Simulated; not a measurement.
**LiF (001) on Pd(100): work function and capacitance**

Wanted: Δφ, ε and EOT of LiF (001) on Pd(100).

Calculated with an electronic-structure code; plane-wave DFT, PBE-D3(BJ), built-in PAW.

### 1. Starting point

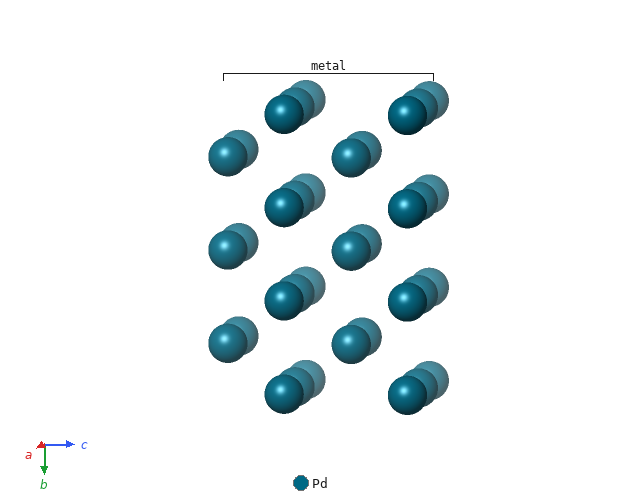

The starting structure, seen from the side, with the c axis across the page (palladium blue). 2×3×1 cells are drawn. Some periodic images of atoms are drawn too.

The cell holds 4 atoms: 4 Pd. Its edges and angles: a = 2.850 Å, b = 2.850 Å, c = 23.672 Å, α = 90.0°, β = 90.0°, γ = 90.0°. Vacuum lies along c.

### 2. The bare metal

The metal alone, strained to the film's lattice, gives the work function from which the change is counted. The dipole correction removes the false field that a one-sided slab makes across the periodic vacuum, so each face gets a flat vacuum level of its own.

input.yaml reads:

```yaml
crystal:
  lattice:
    - [2.84964033, 0.0, 0.0]
    - [0.0, 2.84964033, 0.0]
    - [0.0, 0.0, 23.6722648962]
  atoms:
    - { symbol: Pd, position: [0.5, 0.5, 0.3801917577] }
    - { symbol: Pd, position: [0.0, 0.0, 0.4600639192] }
    - { symbol: Pd, position: [0.5, 0.5, 0.5399360808] }
    - { symbol: Pd, position: [0.0, 0.0, 0.6198082423] }
kpoints:
  mp_grid: { grid: [12, 12, 1] }
hamiltonian:
  xc: pbe
  dispersion: d3bj
scf:
  occupations: { method: fermi_dirac, width: 0.1 }
  convergence: { dr2_threshold: 1.0e-09 }
efield:
  axis: 3
  dipole_correction: true
  ramp_position: 0.97
  ramp_width: 0.06
relax:
  f_tol: 0.01
  max_steps: 90
  constraints: [{ sites: [0, 1] }]
output:
  write_potential: true
  write_density: true
  volumetric_format: npy
```

On the command line:

```bash
$ dft run input.yaml --threads 8 --pin off --max-ram 12288MiB --backend cpu --events-out ev --progress --plain --runs-dir out
```

Numbers of over 12 decimals in the logs are rounded to 6 here.

The program printed:

```text
Engine: dft, aarch64-unknown-linux-gnu
Pseudopotentials: kind: paw
Pseudopotential: Pd, paw, valence charge 18, recommended cutoff 420 eV (normal), Pd.paw
Functional definition: PBE
  parameter kappa = 0.804
  parameter beta = 0.066725
  exchange = pbe_x(kappa = kappa, mu = beta*pi^2/3)
  correlation = pbe_c(beta = beta)
Crystal: 4 atoms, lattice volume = 192.229 Å³
Basis set: ecut = 420 eV, 3739 PW (Γ), exchange–correlation on 40×40×320 points (8 copies of the dense FFT grid, shifted against one another)
Bands: 44, of which v1, the nominal top of the filled ones, is band 36 counted from 1 (35 counted from 0)
Symmetry: 8 space group operations
k-points: 28 of 144
Non-local potential: Pd, projectors of the file, l = 0: 2, l = 1: 2, l = 2: 2, l = 3: 1
PAW form: soft (Blöchl's): semilocal exchange-correlation on the pseudo side does not see the compensation charge
PAW one-centre angular grid: Pd, 590 points (default); XC on 64 Gauss nodes
Initial density: superposition of atomic densities (neutral atoms: chi_scale 0, normalization atom), corrected by the library's trained network
Initial wavefunctions: pseudopotential atomic-orbital guess
Functional: x = pbe(κ = 0.804, μ = 0.219515), c = pbe(β = 0.066725)
SCF iter   1: F=—  HF=-27891.767950 eV  |F-HF|=—  |Δ(HF+E_count)|=         —  Δρ=7.31e-3  dr2=5.34e-1  ethr=1.77e-3  p=0.000 e·Å  D=5.47e-14 V/Å  ΔV_dip=-0.00 eV  dr2_dipole=7.36e-9  V_vac-E_F(+/−)=4.77/4.77 eV  ⟨swp⟩=8.5  Hψ=5462  notcnv=0  defer=12
efield: sawtooth ramp at fractional position 0.9700 (set: `efield.ramp_position`, or a place that a band, a saddle search or an elastic batch's reference lends), width 0.0600; the density the first Hamiltonian is built on has a dipole p = 0.000 e·Å; the dipole correction subtracts the counter field D = 5.47e-14 V/Å, which shifts the + side's vacuum level by -0.00 eV against the − side's; the planar-averaged density in the ramp window peaks in size at 7.9e-6 e/Å³
preconditioner: auto → LDOS  [metal: Δε(μ)=0.009 eV  Ē_g=6.727 eV  σ=0.100 eV  W_gap=0.02  n_scr=36 (ndim 8)  ℏωp=16.9 eV  f_vac=0.622  D(μ)=8.42/eV (n_scr^D=72)  β→1.0]
SCF iter   2: F=—  HF=-27891.756743 eV  |F-HF|=—  |Δ(HF+E_count)|=   1.12e-2  Δρ=5.75e-3  dr2=9.53e-2  ethr=7.42e-4  p=-0.000 e·Å  D=-3.59e-5 V/Å  ΔV_dip=0.00 eV  dr2_dipole=1.90e-8  V_vac-E_F(+/−)=5.06/5.06 eV  ⟨swp⟩=2.7  Hψ=1636  notcnv=0  defer=36
SCF iter   3: F=—  HF=-27891.751231 eV  |F-HF|=—  |Δ(HF+E_count)|=   5.51e-3  Δρ=2.08e-3  dr2=5.76e-2  ethr=1.32e-4  p=-0.000 e·Å  D=-1.78e-6 V/Å  ΔV_dip=0.00 eV  dr2_dipole=6.98e-11  V_vac-E_F(+/−)=4.98/4.98 eV  ⟨swp⟩=2.0  Hψ=1926  notcnv=0  defer=36
SCF iter   4: F=—  HF=-27891.748648 eV  |F-HF|=—  |Δ(HF+E_count)|=   2.58e-3  Δρ=8.75e-4  dr2=1.85e-3  ethr=8.00e-5  p=0.000 e·Å  D=6.24e-7 V/Å  ΔV_dip=-0.00 eV  dr2_dipole=1.02e-10  V_vac-E_F(+/−)=5.04/5.04 eV  ⟨swp⟩=1.6  Hψ=1228  notcnv=0  defer=36
SCF iter   5: F=—  HF=-27891.748835 eV  |F-HF|=—  |Δ(HF+E_count)|=   1.86e-4  Δρ=2.73e-4  dr2=1.11e-4  ethr=2.58e-6  p=0.000 e·Å  D=2.00e-6 V/Å  ΔV_dip=-0.00 eV  dr2_dipole=2.08e-12  V_vac-E_F(+/−)=5.05/5.05 eV  ⟨swp⟩=2.1  Hψ=1710  notcnv=0  defer=36
SCF iter   6: F=—  HF=-27891.748958 eV  |F-HF|=—  |Δ(HF+E_count)|=   1.24e-4  Δρ=4.11e-5  dr2=4.89e-6  ethr=1.54e-7  p=0.000 e·Å  D=8.62e-7 V/Å  ΔV_dip=-0.00 eV  dr2_dipole=7.11e-11  V_vac-E_F(+/−)=5.04/5.04 eV  ⟨swp⟩=2.0  Hψ=1780  notcnv=0  defer=36
SCF iter   7: F=—  HF=-27891.749023 eV  |F-HF|=—  |Δ(HF+E_count)|=   6.47e-5  Δρ=1.52e-5  dr2=7.18e-7  ethr=6.79e-9  p=0.000 e·Å  D=1.32e-7 V/Å  ΔV_dip=-0.00 eV  dr2_dipole=2.58e-12  V_vac-E_F(+/−)=5.04/5.04 eV  ⟨swp⟩=2.1  Hψ=1871  notcnv=0  defer=36
SCF iter   8: F=—  HF=-27891.749023 eV  |F-HF|=—  |Δ(HF+E_count)|=   3.31e-7  Δρ=8.11e-6  dr2=2.19e-7  ethr=9.97e-10  p=0.000 e·Å  D=1.29e-7 V/Å  ΔV_dip=-0.00 eV  dr2_dipole=6.28e-14  V_vac-E_F(+/−)=5.04/5.04 eV  ⟨swp⟩=2.1  Hψ=1781  notcnv=0  defer=36
SCF iter   9: F=—  HF=-27891.749023 eV  |F-HF|=—  |Δ(HF+E_count)|=   2.09e-8  Δρ=2.37e-6  dr2=1.37e-8  ethr=3.04e-10  p=0.000 e·Å  D=1.44e-8 V/Å  ΔV_dip=-0.00 eV  dr2_dipole=4.14e-14  V_vac-E_F(+/−)=5.04/5.04 eV  ⟨swp⟩=2.4  Hψ=1818  notcnv=0  defer=36
SCF iter  10: F=-27891.749024 eV  HF=-27891.749023 eV  |F-HF|=1.43e-8  |Δ(HF+E_count)|=   3.04e-8  Δρ=6.82e-7  dr2=8.72e-10  ethr=1.39e-12  p=0.000 e·Å  D=6.15e-10 V/Å  ΔV_dip=-0.00 eV  dr2_dipole=2.56e-15  V_vac-E_F(+/−)=5.04/5.04 eV  ⟨swp⟩=6.3  Hψ=8457  notcnv=0
SCF 1 converged in 10 iterations: F = -27891.749024 eV  dr2 = 8.72e-10
  greatest PAW one-centre occupation: 0.999 electrons in one spin orbital (limit 2), on the Pd atom at site 0 (counted from 0), in its partial waves of l = 0
relax step   1: F+E_penalty+E_count = -27891.74902351 eV  Δ(F+E_penalty+E_count) = +0.000e0 eV  max|allowed force component| = 2.376e-1 eV/Å  Δτ_max = 0.0000 Å  (10 SCF iters, accepted)
Initial density: handed on by an earlier stage of this run
Initial wavefunctions: those handed on with the density
iter 1 solved again at ethr=1.15e-3 eV; its pass at ethr=3.10e-3 eV (dr2=8.25e-1 eV) is discarded
SCF iter   1: F=—  HF=-27891.803802 eV  |F-HF|=—  |Δ(HF+E_count)|=         —  Δρ=1.15e-2  dr2=7.60e-1  ethr=1.15e-3  p=-0.000 e·Å  D=-1.54e-8 V/Å  ΔV_dip=0.00 eV  dr2_dipole=1.47e-1  V_vac-E_F(+/−)=4.98/4.98 eV  ⟨swp⟩=1.0  Hψ=4630  notcnv=0  defer=36
efield: sawtooth ramp at fractional position 0.9700 (set: `efield.ramp_position`, or a place that a band, a saddle search or an elastic batch's reference lends), width 0.0600; the density the first Hamiltonian is built on has a dipole p = -0.000 e·Å; the dipole correction subtracts the counter field D = -1.54e-8 V/Å, which shifts the + side's vacuum level by +0.00 eV against the − side's; the planar-averaged density in the ramp window peaks in size at 3.6e-6 e/Å³
preconditioner: auto → LDOS  [metal: Δε(μ)=0.008 eV  Ē_g=6.873 eV  σ=0.100 eV  W_gap=0.02  n_scr=36 (ndim 8)  ℏωp=16.9 eV  f_vac=0.626  D(μ)=7.60/eV (n_scr^D=64)  β→1.0]
SCF iter   2: F=—  HF=-27891.794127 eV  |F-HF|=—  |Δ(HF+E_count)|=   9.68e-3  Δρ=6.24e-3  dr2=2.37e-1  ethr=1.06e-3  p=-0.011 e·Å  D=-1.06e-2 V/Å  ΔV_dip=0.25 eV  dr2_dipole=4.74e-2  V_vac-E_F(+/−)=5.28/5.03 eV  ⟨swp⟩=2.4  Hψ=1975  notcnv=0  defer=36
SCF iter   3: F=—  HF=-27891.763444 eV  |F-HF|=—  |Δ(HF+E_count)|=   3.07e-2  Δρ=2.84e-3  dr2=3.49e-2  ethr=3.29e-4  p=0.001 e·Å  D=1.37e-3 V/Å  ΔV_dip=-0.03 eV  dr2_dipole=2.83e-3  V_vac-E_F(+/−)=4.99/5.02 eV  ⟨swp⟩=2.3  Hψ=2011  notcnv=0  defer=36
[...]
SCF iter  11: F=—  HF=-27891.759460 eV  |F-HF|=—  |Δ(HF+E_count)|=   5.49e-8  Δρ=1.14e-6  dr2=4.59e-9  ethr=1.88e-11  p=0.000 e·Å  D=6.60e-5 V/Å  ΔV_dip=-0.00 eV  dr2_dipole=1.70e-11  V_vac-E_F(+/−)=5.03/5.03 eV  ⟨swp⟩=2.2  Hψ=1685  notcnv=0  defer=36
SCF iter  12: F=—  HF=-27891.759460 eV  |F-HF|=—  |Δ(HF+E_count)|=   1.11e-8  Δρ=5.34e-7  dr2=1.04e-9  ethr=6.37e-12  p=0.000 e·Å  D=6.60e-5 V/Å  ΔV_dip=-0.00 eV  dr2_dipole=2.13e-11  V_vac-E_F(+/−)=5.03/5.03 eV  ⟨swp⟩=2.3  Hψ=1699  notcnv=0  defer=36
SCF iter  13: F=-27891.759460 eV  HF=-27891.759460 eV  |F-HF|=1.84e-9  |Δ(HF+E_count)|=   2.01e-9  Δρ=1.91e-7  dr2=1.51e-10  ethr=1.39e-12  p=0.000 e·Å  D=6.60e-5 V/Å  ΔV_dip=-0.00 eV  dr2_dipole=6.03e-12  V_vac-E_F(+/−)=5.03/5.03 eV  ⟨swp⟩=7.3  Hψ=6551  notcnv=0
SCF 2 converged in 13 iterations: F = -27891.759460 eV  dr2 = 1.51e-10
  greatest PAW one-centre occupation: 0.999 electrons in one spin orbital (limit 2), on the Pd atom at site 3 (counted from 0), in its partial waves of l = 0
relax step   2: F+E_penalty+E_count = -27891.75945974 eV  Δ(F+E_penalty+E_count) = -1.044e-2 eV  max|allowed force component| = 1.214e-1 eV/Å  Δτ_max = 0.1437 Å  (13 SCF iters, accepted)
SCF iter   1: F=—  HF=-27891.765044 eV  |F-HF|=—  |Δ(HF+E_count)|=         —  Δρ=2.76e-3  dr2=2.80e-2  ethr=8.79e-4  p=0.000 e·Å  D=6.58e-5 V/Å  ΔV_dip=-0.00 eV  dr2_dipole=3.61e-3  V_vac-E_F(+/−)=5.04/5.04 eV  ⟨swp⟩=3.9  Hψ=2534  notcnv=0  defer=36
efield: sawtooth ramp at fractional position 0.9700 (set: `efield.ramp_position`, or a place that a band, a saddle search or an elastic batch's reference lends), width 0.0600; the density the first Hamiltonian is built on has a dipole p = 0.000 e·Å; the dipole correction subtracts the counter field D = 6.58e-5 V/Å, which shifts the + side's vacuum level by -0.00 eV against the − side's; the planar-averaged density in the ramp window peaks in size at 2.3e-6 e/Å³
preconditioner: auto → LDOS  [metal: Δε(μ)=0.011 eV  Ē_g=6.913 eV  σ=0.100 eV  W_gap=0.03  n_scr=36 (ndim 8)  ℏωp=16.9 eV  f_vac=0.626  D(μ)=7.98/eV (n_scr^D=72)  β→1.0]
SCF iter   2: F=—  HF=-27891.764867 eV  |F-HF|=—  |Δ(HF+E_count)|=   1.77e-4  Δρ=1.77e-3  dr2=1.91e-2  ethr=3.89e-5  p=0.003 e·Å  D=3.20e-3 V/Å  ΔV_dip=-0.08 eV  dr2_dipole=3.70e-3  V_vac-E_F(+/−)=4.96/5.04 eV  ⟨swp⟩=2.0  Hψ=2206  notcnv=0  defer=36
SCF iter   3: F=—  HF=-27891.762134 eV  |F-HF|=—  |Δ(HF+E_count)|=   2.73e-3  Δρ=6.10e-4  dr2=2.37e-3  ethr=2.65e-5  p=0.000 e·Å  D=6.09e-5 V/Å  ΔV_dip=-0.00 eV  dr2_dipole=4.04e-4  V_vac-E_F(+/−)=5.03/5.04 eV  ⟨swp⟩=2.0  Hψ=1871  notcnv=0  defer=36
SCF iter   4: F=—  HF=-27891.761989 eV  |F-HF|=—  |Δ(HF+E_count)|=   1.45e-4  Δρ=2.83e-4  dr2=2.01e-4  ethr=3.29e-6  p=0.000 e·Å  D=1.26e-5 V/Å  ΔV_dip=-0.00 eV  dr2_dipole=5.97e-6  V_vac-E_F(+/−)=5.03/5.03 eV  ⟨swp⟩=2.0  Hψ=1719  notcnv=0  defer=36
SCF iter   5: F=—  HF=-27891.761945 eV  |F-HF|=—  |Δ(HF+E_count)|=   4.38e-5  Δρ=4.81e-5  dr2=8.63e-6  ethr=2.79e-7  p=0.000 e·Å  D=5.68e-5 V/Å  ΔV_dip=-0.00 eV  dr2_dipole=2.35e-6  V_vac-E_F(+/−)=5.03/5.03 eV  ⟨swp⟩=2.8  Hψ=2242  notcnv=0  defer=36
SCF iter   6: F=—  HF=-27891.762006 eV  |F-HF|=—  |Δ(HF+E_count)|=   6.12e-5  Δρ=2.10e-5  dr2=1.60e-6  ethr=1.20e-8  p=0.000 e·Å  D=3.76e-5 V/Å  ΔV_dip=-0.00 eV  dr2_dipole=1.95e-7  V_vac-E_F(+/−)=5.03/5.03 eV  ⟨swp⟩=1.6  Hψ=1482  notcnv=0  defer=36
SCF iter   7: F=—  HF=-27891.762011 eV  |F-HF|=—  |Δ(HF+E_count)|=   5.09e-6  Δρ=1.07e-5  dr2=4.84e-7  ethr=2.23e-9  p=0.000 e·Å  D=4.63e-5 V/Å  ΔV_dip=-0.00 eV  dr2_dipole=2.63e-9  V_vac-E_F(+/−)=5.03/5.03 eV  ⟨swp⟩=1.4  Hψ=1238  notcnv=0  defer=36
SCF iter   8: F=—  HF=-27891.762011 eV  |F-HF|=—  |Δ(HF+E_count)|=   1.22e-7  Δρ=4.45e-6  dr2=9.68e-8  ethr=6.73e-10  p=0.000 e·Å  D=5.40e-5 V/Å  ΔV_dip=-0.00 eV  dr2_dipole=1.07e-9  V_vac-E_F(+/−)=5.03/5.03 eV  ⟨swp⟩=1.2  Hψ=1212  notcnv=0  defer=36
SCF iter   9: F=—  HF=-27891.762012 eV  |F-HF|=—  |Δ(HF+E_count)|=   1.46e-7  Δρ=1.45e-6  dr2=1.19e-8  ethr=1.34e-10  p=0.000 e·Å  D=5.46e-5 V/Å  ΔV_dip=-0.00 eV  dr2_dipole=6.70e-10  V_vac-E_F(+/−)=5.03/5.03 eV  ⟨swp⟩=2.1  Hψ=1565  notcnv=0  defer=36
SCF iter  10: F=—  HF=-27891.762012 eV  |F-HF|=—  |Δ(HF+E_count)|=   2.71e-8  Δρ=6.06e-7  dr2=1.12e-9  ethr=1.65e-11  p=0.000 e·Å  D=5.32e-5 V/Å  ΔV_dip=-0.00 eV  dr2_dipole=8.18e-14  V_vac-E_F(+/−)=5.03/5.03 eV  ⟨swp⟩=2.0  Hψ=1695  notcnv=0  defer=36
SCF iter  11: F=-27891.762012 eV  HF=-27891.762012 eV  |F-HF|=1.37e-9  |Δ(HF+E_count)|=   7.16e-9  Δρ=2.69e-7  dr2=4.58e-10  ethr=1.39e-12  p=0.000 e·Å  D=5.28e-5 V/Å  ΔV_dip=-0.00 eV  dr2_dipole=4.05e-13  V_vac-E_F(+/−)=5.03/5.03 eV  ⟨swp⟩=7.9  Hψ=6798  notcnv=0
SCF 3 converged in 11 iterations: F = -27891.762012 eV  dr2 = 4.58e-10
relax step   3: F+E_penalty+E_count = -27891.76201165 eV  Δ(F+E_penalty+E_count) = -2.552e-3 eV  max|allowed force component| = 3.230e-3 eV/Å  Δτ_max = 0.0419 Å  (11 SCF iters, accepted)
NSCF: frozen V_eff on 28 k-points
the band table was solved once a step of the walk had ended and its energy, with any forces and stress, was formed, with the checks that follow a solve (6756 applications of the Hamiltonian). They found nothing against the state; the energy, forces and stress were not computed again (output.eigenvalues in the input reference)
SCF converged after 11 iterations
Free energy (F): -27891.762012 eV
Harris-Foulkes:  -27891.762012 eV  (|F-HF|=1.37e-9)
Internal energy: -27891.507946 eV  (E = F + TS)
E sigma→0 (E₀):  -27891.634979 eV
Entropy (-TS):   -0.254066 eV (-63.517 meV/atom)
Fermi energy:    2.595857 eV
Dipole field:    D = 0.000052 V/Å  (p = 0.000055 e·Å, saw-weighted, corrected)
Work function:   Φ+ = 5.0311 eV   Φ− = 5.0323 eV
Levels:          The Fermi level and band energies are counted from a zero that moves with the ramp; work functions are not
--- Per-component energies (eV) ---
  E_band       = -1760.483282
  E_kinetic    = 2052.394753
  E_local      = -116605.443115  (includes V_loc(G=0)·N_el)
  E_nonlocal   = 871.060283
  E_hartree    = 57041.560573
  E_xc         = -671.263181
  E_vxc        = -841.626365  (∫ρ·V_xc dr)
  E_paw        = -15002.429393  (= ΣΔE_a)
  E_vpaw       = -1319.988095  (= ΣTr[D̂ρ^β])
  E_aug_tail   = 0.000807  (compensation charges beyond the density's cutoff)
  E_efield     = 0.000000  (sawtooth field / dipole correction)
  E_vefield    = 0.000146  (∫n·V_field dr)
  E_ewald      = 44424.424304
  E_disp       = -1.812978  (pairwise vdW)
  E_smearing   = -0.254066  (= −TS)
  E_closure    = -0.000000  (closes the sum)
  Σ components = -27891.762012   (vs F -27891.762012, Δ=0.00e0)
--- Forces (eV/Å), atoms counted from 1 ---
  atom   1  Pd     0.00000000     0.00000000     0.23049945
  atom   2  Pd     0.00000000     0.00000000    -0.23382259
  atom   3  Pd    -0.00000000     0.00000000     0.00009560
  atom   4  Pd     0.00000000     0.00000000     0.00322972
  max |Σ_I F_I| component: 2.18e-6 eV/Å
--- Band table (eV; the first three rows and the last of 28) ---
  k-point 0: bands = [... 32 lower, 1.9499, 1.9499, 2.0107, 2.3253, 2.5529, 2.6770, 2.6770, 4.0909, ... 4 higher]
  k-point 1: bands = [... 32 lower, 1.7808, 2.1037, 2.1083, 2.2254, 2.5083, 2.5329, 2.7180, 4.3931, ... 4 higher]
  k-point 2: bands = [... 32 lower, 1.6551, 1.7187, 2.0777, 2.0935, 2.5177, 2.7359, 2.8891, 5.0759, ... 4 higher]
  k-point 27: bands = [... 32 lower, 2.5762, 2.6085, 2.9555, 3.0029, 6.6127, 6.6127, 9.1672, 9.1672, ... 4 higher]
--- Relaxed structure (3 steps of the walk, 3 accepted, 0 SCFs on fresh bases) ---
  F+E_penalty+E_count = -27891.76201165 eV   max|allowed force component| = 3.230e-3 eV/Å
  atoms:
    - { symbol: Pd, position: [0.5, 0.5, 0.380192] }
    - { symbol: Pd, position: [0.0, 0.0, 0.460064] }
    - { symbol: Pd, position: [0.5, 0.5, 0.537648] }
    - { symbol: Pd, position: [0, 0.0, 0.615507] }
```

The job ended after 9.2 s (8 threads of Arm Neoverse V2, shared host; peak memory 0.68 GiB; 66 s of CPU time).

Relaxation path:

| step | energy less that of the first step (eV) | largest force component (eV/Å) |
| --- | --- | --- |
| 1 | 0.0000 | 0.2376 |
| 2 | -0.0104 | 0.1214 |
| 3 | -0.0130 | 0.0032 |

The run keeps the 8 symmetry operations that it works with, so distortions that break them were not tested.

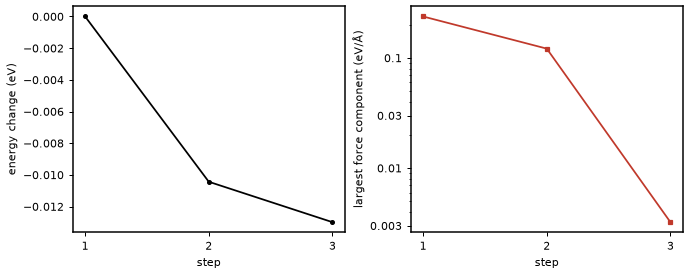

Energy and largest force along the relaxation.

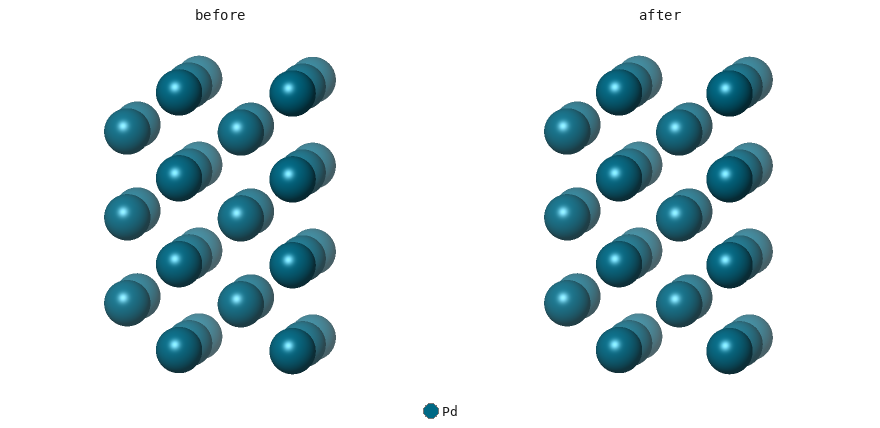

The structure before and after the relaxation, drawn at the same scale.

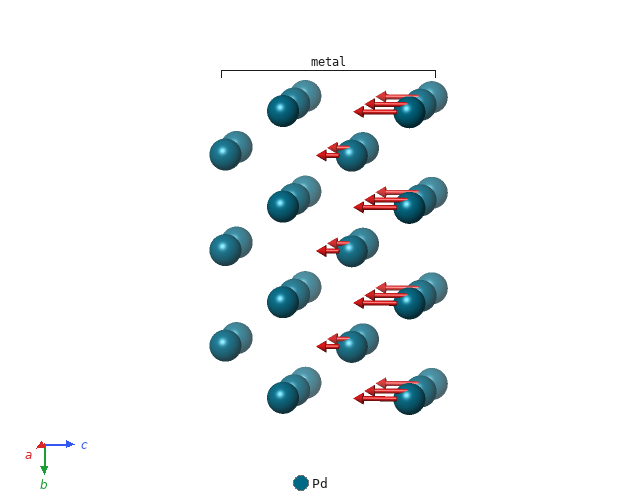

Displacements in the relaxation, exaggerated; the longest in the cell stands for 0.10 Å. 2×3×1 cells are drawn. Some periodic images of atoms are drawn too.

The atoms that moved most (Å):

| atom | dx | dy | dz | length |
| --- | --- | --- | --- | --- |
| Pd4 | 0.000 | 0.000 | -0.102 | 0.102 |
| Pd3 | 0.000 | 0.000 | -0.054 | 0.054 |

This step gave:

```
energy at zero smearing   : -27891.6350 eV
work function, upper face : 5.031 eV
dipole along the normal   : 5.52e-5 e·Å
```

Running mean over 1.891 and then 2.015 Å of the planar mean; the ramp of the sawtooth is left out. The electron's electrostatic potential energy less the Fermi level by z:

| z (Å) | electron's electrostatic potential energy less the Fermi level (eV) |
| --- | --- |
| 3 | 5.03 |
| 4 | 5.03 |
| 5 | 5.03 |
| 6 | 4.94 |
| 7 | 3.65 |
| 8 | -1.31 |
| 9 | -6.40 |
| 10 | -7.86 |
| 11 | -8.21 |
| 12 | -8.39 |
| 13 | -8.31 |
| 14 | -7.89 |
| 15 | -4.65 |
| 16 | 1.16 |
| 17 | 4.57 |
| 18 | 5.00 |
| 19 | 5.03 |
| 20 | 5.03 |

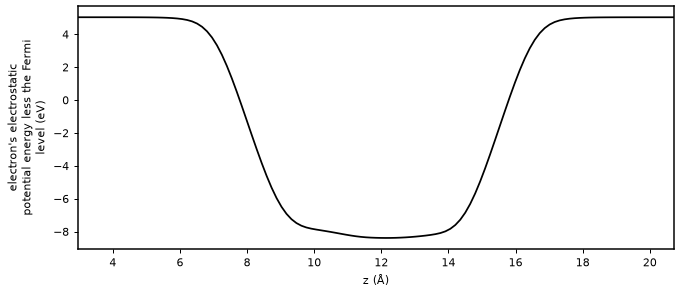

Electron's electrostatic potential energy less the Fermi level, plotted against z.

The relaxation took 3 steps and lowered the energy by 0.013 eV; the largest force on the free atoms ends at 0.0032 eV/Å.

The work function of the upper face is 5.03 eV.

(Continued in part 2 of 5.)

[Logs are printed without paths, hosts, clocks, repeated set-up lines and the standing remarks that a program may print on its own settings, such as how far it seeks lower states.]

[Hosts, paths, dates, database ids (printed as entryN), source tags and the programs' standing remarks are cut or masked in the printed files.]

[Maps of the electrostatic potential energy from the program leave out the sawtooth potential of an applied field or a dipole correction, so their vacuum need not be flat; planar profiles and work functions include it.]
